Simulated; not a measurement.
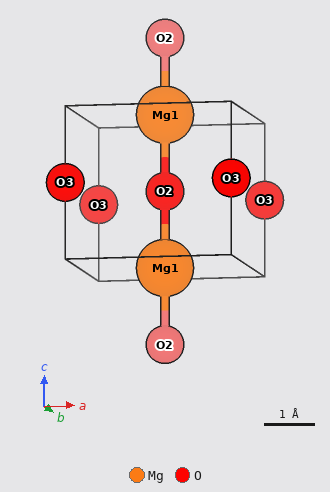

Figure 1. The structure (ball-and-stick view of the cell of the calculation, seen at an oblique angle; neighbours outside the cell are drawn fainter; atoms are numbered from 1 in the order of the input).

## What a change does: single-point calculation on MgO2

System: MgO2 (P4/mmm, 3 atoms in the cell).
Method of run A: DFT PBE, scalar-relativistic, plane waves, PAW, spin-polarised.

The structure was made by a generator, so it may or may not be a known phase. Text and figures count atoms from 1; the logs count them from 0 in places.

Input, run A:
```yaml
crystal:
  lattice:
    - [3.39041683, 0.0, 0.0]
    - [0.0, 3.39041683, 0.0]
    - [0.0, 0.0, 3.09706522]
  atoms:
    - { symbol: Mg, position: [0.5, 0.5, 0.0] }
    - { symbol: O, position: [0.5, 0.5, 0.5], spin: 1.0 }
    - { symbol: O, position: [0.0, 0.0, 0.5], spin: 1.0 }
basis:
  ecutwfc: 420
kpoints:
  mp_grid: { grid: [6, 6, 6] }
hamiltonian:
  xc: pbe
scf:
  occupations: { method: gaussian, width: 0.1 }
  lower_state_search: "off"
output:
  forces: true
  stress: true
  eigenvalues: true
  populations: true
magnetization:
  spin_polarized: true
```

Launched with:
```bash
dft run input.yaml --threads 1 --pin off --max-ram 2560MiB --backend cpu --events-out ev --progress --plain --runs-dir out
```

Hardware: 1 thread of Intel Xeon @ 2.50GHz (Skylake/Cascade Lake), 189 GiB of memory available, shared host.

Output, shortened to warnings, some set-up lines, iterations and results (run A):
```
Basis set: ecut = 420 eV, 703 PW (Γ), exchange–correlation on 48×48×48 points (8 copies of the dense FFT grid, shifted against one another)
Symmetry: 16 space group operations
k-points: 40 of 216
Initial density: superposition of atomic densities (chi_scale 0.1, normalization cell, long waves kept (reshape's long-wave potential 0.01 eV rms))
[...]
SCF iter   1: F=—  HF=-3055.795518 eV  |F-HF|=—  |Δ(HF+E_count)|=         —  Δρ=1.49e-1 (↑5.07e-2 ↓1.49e-1)  dr2=1.52e1  dr2_m=1.14e0  M=2.000 μB ∫|m|=2.066 μB  β_m=0.30  …
SCF iter   2: F=—  HF=-3053.125142 eV  |F-HF|=—  |Δ(HF+E_count)|=    2.67e0  Δρ=7.36e-2 (↑3.51e-2 ↓7.36e-2)  dr2=3.88e0  dr2_m=4.49e-1  M=1.996 μB ∫|m|=2.064 μB  β_m=0.30  …
SCF iter   3: F=—  HF=-3052.421442 eV  |F-HF|=—  |Δ(HF+E_count)|=   7.04e-1  Δρ=4.82e-2 (↑3.53e-2 ↓4.82e-2)  dr2=1.37e0  dr2_m=1.03e-1  M=1.435 μB ∫|m|=1.525 μB  β_m=0.30  …
SCF iter   4: F=—  HF=-3052.919847 eV  |F-HF|=—  |Δ(HF+E_count)|=   4.98e-1  Δρ=7.60e-2 (↑3.00e-2 ↓7.60e-2)  dr2=4.22e0  dr2_m=2.89e-1  M=2.000 μB ∫|m|=2.065 μB  β_m=0.30  …
SCF iter   5: F=—  HF=-3052.235099 eV  |F-HF|=—  |Δ(HF+E_count)|=   6.85e-1  Δρ=1.36e-2 (↑9.60e-3 ↓1.36e-2)  dr2=1.18e-1  dr2_m=2.31e-2  M=1.786 μB ∫|m|=1.861 μB  β_m=0.30  …
[... 10 lines ...]
SCF iter  16: F=—  HF=-3052.241348 eV  |F-HF|=—  |Δ(HF+E_count)|=   7.48e-5  Δρ=1.36e-4 (↑4.18e-5 ↓1.36e-4)  dr2=1.48e-6  dr2_m=2.34e-6  M=1.806 μB ∫|m|=1.879 μB  β_m=0.90  …
SCF iter  17: F=—  HF=-3052.241351 eV  |F-HF|=—  |Δ(HF+E_count)|=   2.49e-6  Δρ=4.15e-5 (↑5.10e-6 ↓4.15e-5)  dr2=7.23e-7  dr2_m=1.54e-7  M=1.805 μB ∫|m|=1.879 μB  β_m=0.95  …
SCF iter  18: F=-3052.241351 eV  HF=-3052.241351 eV  |F-HF|=2.39e-10  |Δ(HF+E_count)|=   3.09e-8  Δρ=1.04e-5 (↑6.44e-6 ↓1.04e-5)  dr2=1.41e-8  dr2_m=1.47e-8  M=1.806 μB …
SCF iter  19: F=-3052.241351 eV  HF=-3052.241351 eV  |F-HF|=4.99e-9  |Δ(HF+E_count)|=   5.65e-9  Δρ=3.66e-6 (↑1.43e-6 ↓3.66e-6)  dr2=6.00e-9  dr2_m=1.42e-9  M=1.806 μB …
SCF 1 converged in 19 iterations: F = -3052.241351 eV  dr2 = 6.00e-9
SCF converged after 19 iterations
Magnetization: 1.8061 μB (11.9030 up, 10.0970 down)
Absolute magnetization: 1.8801 μB (∫|ρ↑−ρ↓|, with the PAW one-centre terms)
Spin contamination: 0.0123 ħ² per cell (⟨S²⟩ above its minimum at these occupations)
Per-site moments (μB) at R_I (Å): [(-0.0003382422196490215, 0.638769701625), (0.41060927613636655, 0.638769701625), (1.2618542293432806, 0.9889220267610742)]
Free energy (F): -3052.241351 eV
Harris-Foulkes:  -3052.241351 eV  (|F-HF|=4.99e-9)
Internal energy: -3052.230401 eV  (E = F + TS)
E sigma→0 (E₀):  -3052.235876 eV
Entropy (-TS):   -0.010950 eV (-3.650 meV/atom)
Fermi energy:    4.219729 eV
--- Per-component energies (eV) ---
  E_band       = -374.058646
  E_kinetic    = 428.438969
  E_local      = -2395.895653  (includes V_loc(G=0)·N_el)
  E_nonlocal   = 195.755558
  E_hartree    = 857.776421
  E_xc         = -176.931194
  E_vxc        = -226.026171  (∫ρ·V_xc dr)
  E_paw        = -605.172026  (= ΣΔE_a)
  E_vpaw       = -91.890001  (= ΣTr[D̂ρ^β])
  E_aug_tail   = 0.004767  (compensation charges beyond the density's cutoff)
  E_ewald      = -1356.207244
  E_smearing   = -0.010950  (= −TS)
  E_closure    = 0.000000  (closes the sum)
  Σ components = -3052.241351   (vs F -3052.241351, Δ=0.00e0)
--- Forces (eV/Å), atoms counted from 1 ---
  atom   1  Mg     0.00000000    -0.00000000    -0.00000000
  atom   2  O     -0.00000000    -0.00000000    -0.00000000
  atom   3  O      0.00000000     0.00000000     0.00000000
  max |Σ_I F_I| component: 3.33e-29 eV/Å
--- Stress (GPa, compression-positive) ---
        3.169179      -0.000000       0.000000
       -0.000000       3.169179       0.000000
        0.000000       0.000000     150.364664
  P = ⅓ Tr σ = 52.2343 GPa (522.343 kbar)
--- Löwdin populations: 3 sites ---
  site symbol       q [e]    m [muB]
     0     Mg      8.3517    -0.0242
     1      O      7.1019     0.5343
     2      O      6.4487     1.3179
  spilling = 0.004440 (of n_electrons = 22.000000)
```

The input of run B differs as follows (lines with − go, lines with + come):
```diff
-    - { symbol: O, position: [0.5, 0.5, 0.5], spin: 1.0 }
-    - { symbol: O, position: [0.0, 0.0, 0.5], spin: 1.0 }
+    - { symbol: O, position: [0.5, 0.5, 0.5] }
+    - { symbol: O, position: [0.0, 0.0, 0.5] }
-  populations: true
-magnetization:
-  spin_polarized: true
```

What does this change do to the results?

With the same functional and potentials, run B lies 10.1 meV per atom higher. The pressure goes from 52.23 to 46.31 GPa. The SCF takes 6 iterations against 19. On the same kind of shared host run B took about 0.35 times as long. The two runs start from different initial densities, which also moves the count.

Output, shortened to warnings, some set-up lines, iterations and results (run B):
```
Basis set: ecut = 420 eV, 703 PW (Γ), exchange–correlation on 48×48×48 points (8 copies of the dense FFT grid, shifted against one another)
Symmetry: 16 space group operations
k-points: 40 of 216
Initial density: superposition of atomic densities (neutral atoms: chi_scale 0, normalization atom), corrected by the library's trained network
[...]
SCF iter   1: F=—  HF=-3052.223234 eV  |F-HF|=—  |Δ(HF+E_count)|=         —  Δρ=1.51e-2  dr2=3.05e-2  ethr=1.77e-3  ⟨swp⟩=5.2  Hψ=3298  notcnv=0
SCF iter   2: F=—  HF=-3052.211932 eV  |F-HF|=—  |Δ(HF+E_count)|=   1.13e-2  Δρ=4.22e-3  dr2=3.11e-3  ethr=1.39e-4  ⟨swp⟩=2.1  Hψ=1374  notcnv=0  defer=8
SCF iter   3: F=—  HF=-3052.211180 eV  |F-HF|=—  |Δ(HF+E_count)|=   7.52e-4  Δρ=9.12e-4  dr2=2.46e-4  ethr=1.41e-5  ⟨swp⟩=2.5  Hψ=1012  notcnv=0  defer=8
SCF iter   4: F=—  HF=-3052.211150 eV  |F-HF|=—  |Δ(HF+E_count)|=   3.04e-5  Δρ=2.84e-4  dr2=2.79e-5  ethr=1.12e-6  ⟨swp⟩=2.0  Hψ=737  notcnv=0  defer=8
SCF iter   5: F=—  HF=-3052.210985 eV  |F-HF|=—  |Δ(HF+E_count)|=   1.65e-4  Δρ=6.12e-5  dr2=8.49e-7  ethr=1.27e-7  ⟨swp⟩=2.8  Hψ=1021  notcnv=0  defer=8
SCF iter   6: F=-3052.210985 eV  HF=-3052.210985 eV  |F-HF|=2.64e-8  |Δ(HF+E_count)|=   8.62e-8  Δρ=1.12e-5  dr2=1.64e-8  ethr=4.55e-10  ⟨swp⟩=6.1  Hψ=2753  notcnv=0
SCF 1 converged in 6 iterations: F = -3052.210985 eV  dr2 = 1.64e-8
SCF converged after 6 iterations
Free energy (F): -3052.210985 eV
Harris-Foulkes:  -3052.210985 eV  (|F-HF|=2.64e-8)
Internal energy: -3052.203066 eV  (E = F + TS)
E sigma→0 (E₀):  -3052.207026 eV
Entropy (-TS):   -0.007919 eV (-2.640 meV/atom)
Fermi energy:    4.152075 eV
--- Per-component energies (eV) ---
  E_band       = -377.620283
  E_kinetic    = 426.651818
  E_local      = -2390.521209  (includes V_loc(G=0)·N_el)
  E_nonlocal   = 194.772401
  E_hartree    = 853.838955
  E_xc         = -176.535318
  E_vxc        = -225.510401  (∫ρ·V_xc dr)
  E_paw        = -604.207176  (= ΣΔE_a)
  E_vpaw       = -90.694670  (= ΣTr[D̂ρ^β])
  E_aug_tail   = 0.004706  (compensation charges beyond the density's cutoff)
  E_ewald      = -1356.207244
  E_smearing   = -0.007919  (= −TS)
  E_closure    = 0.000000  (closes the sum)
  Σ components = -3052.210985   (vs F -3052.210985, Δ=0.00e0)
--- Forces (eV/Å), atoms counted from 1 ---
  atom   1  Mg     0.00000000    -0.00000000    -0.00000000
  atom   2  O     -0.00000000    -0.00000000    -0.00000000
  atom   3  O      0.00000000     0.00000000     0.00000000
  max |Σ_I F_I| component: 5.78e-29 eV/Å
--- Stress (GPa, compression-positive) ---
       -8.087499      -0.000000       0.000000
       -0.000000      -8.087499       0.000000
        0.000000       0.000000     155.119515
  P = ⅓ Tr σ = 46.3148 GPa (463.148 kbar)
```

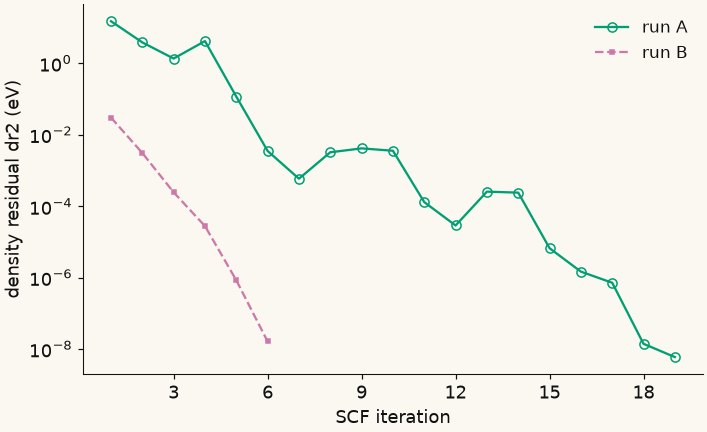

Figure 2. Convergence of the two runs: density residual dr2 against the SCF iteration. Run A takes 19 iterations in all, and run B takes 6.

The two runs side by side:

| quantity | run A | run B |
| --- | --- | --- |
| outcome | converged | converged |
| free energy per atom (eV) | −1017.4138 | −1017.4037 |
| energy per atom, smearing taken to zero (eV) | −1017.4120 | −1017.4023 |
| gap on the mesh (eV) | 0.00 | 0.00 |
| net moment of the cell (μB) | 1.81 | – |
| absolute moment of the cell (μB) | 1.88 | – |
| pressure (GPa) | 52.23 | 46.31 |
| largest force (eV/Å) | 0.000 | 0.000 |
| SCF iterations | 19 | 6 |
| irreducible k-points | 40 | 40 |
| plane waves at Γ | 703 | 703 |
| wall time (shared host) | 28 s | 9.7 s |
